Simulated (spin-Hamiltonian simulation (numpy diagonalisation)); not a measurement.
# Pb³⁺: spin levels against field

Levels of a spin Hamiltonian for Pb³⁺ (an ion with a single 6s electron) with the field along x. Spin S = 1/2; g = 2.0268; A(²⁰⁷Pb) = 32120 MHz.

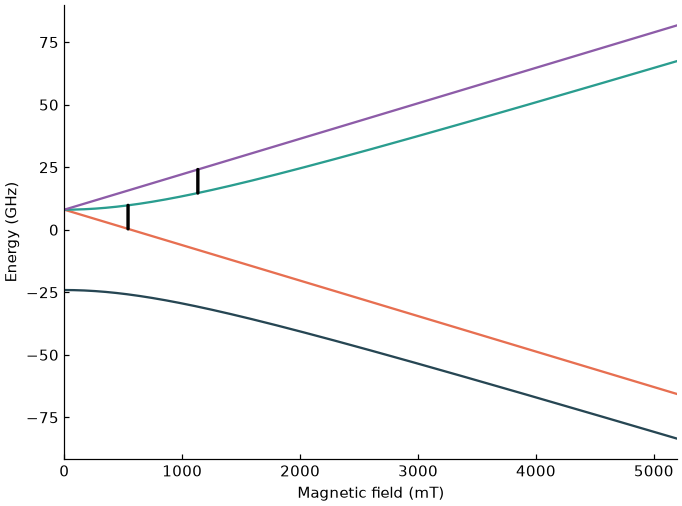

The diagram has 4 levels: 2S + 1 = 2 for the electron spin times 2I + 1 = 2 for the ²⁰⁷Pb nucleus. At zero field they fall into two groups, 32100 MHz apart. The splitting comes from the hyperfine coupling alone. Short strokes mark the allowed transitions at 9.4 GHz: 540.5 mT and 1132.5 mT. Towards strong fields the slopes approach ±g μ_B/2h = ±14.2 GHz/T. Within each bundle neighbouring levels end up about |A|/2 = 16100 MHz apart, with A the hyperfine coupling along x.

Values given without a source come from calculations.
